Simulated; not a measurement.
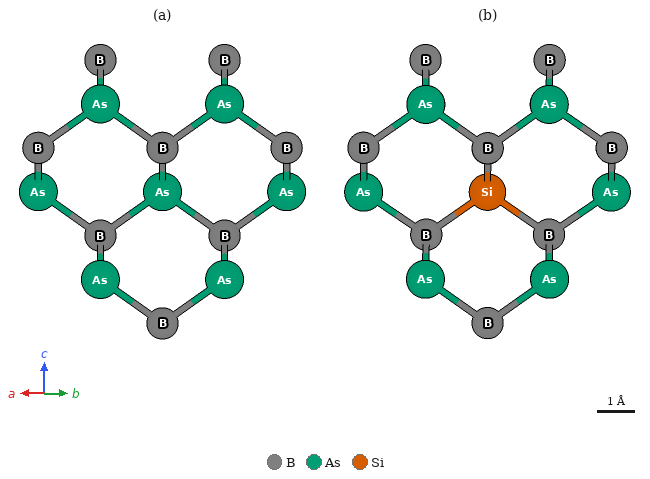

Left: perfect BAs. Right: the same region with one point defect, after relaxing the atoms in a supercell of 64 sites. A ball-and-stick model of the atoms within 4.6 Å of one point, in a slice 3.4 Å thick across the line of sight, seen along [110].

Theory: DFT, PBEsol, PAW, plane waves. (plane-wave cutoff 420 eV; k-point mesh 1 × 1 × 1; mesh shifted by (0.25, 0.25, 0.25); collinear spin) Fermi-Dirac smearing of 0.01 eV. The axes drawn are those of the host's conventional cell.

What kind of defect was made?

An arsenic atom is replaced by silicon.

The charge state of the cell is 0.

What does the relaxation do around it?

In the host the As atom has 4 B at 2.06 Å; the Si atom ends with 4 B at 2.02 to 2.06 Å. Of the host's atoms, a boron atom moves furthest from its site, by 0.04 Å. The cell's net moment is 0.90 μB.

Run time: the PBEsol relaxation behind this (64 atoms in its input) took 5.7 s (wall time) on one NVIDIA GB200 GPU, with 8 threads of Arm Neoverse V2. The machine was shared, and the program was a development build.
